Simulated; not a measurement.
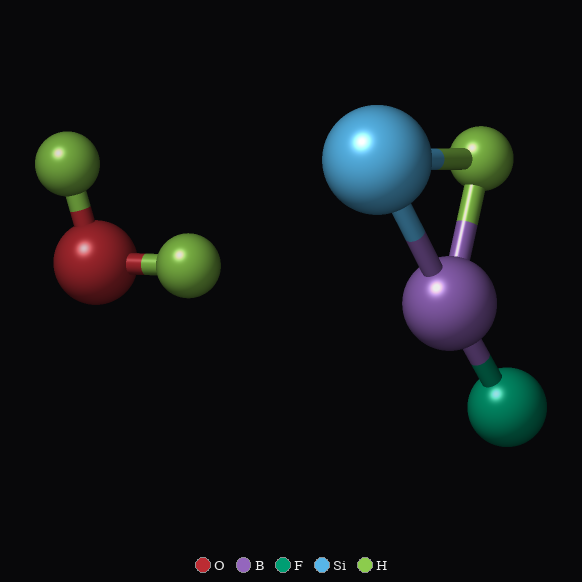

State: charge −1, singlet. The geometry was computed by an optimisation with PBE0-D4/def2-TZVPD. No frequency run is at hand to confirm it as a minimum. Properties computed with RKS PBE0-D4/def2-TZVPPD.

Predict the main results.

The species is BFH3OSi(-).
- HOMO energy (Kohn–Sham orbital): −0.30 eV
- dispersion correction: −10.4 kJ/mol

The PBE0-D4/def2-TZVPPD run behind this (7 atoms in its input) took 3.2 s of wall time on 2 threads of Arm Neoverse V2. The host was shared, and the program was a development build.
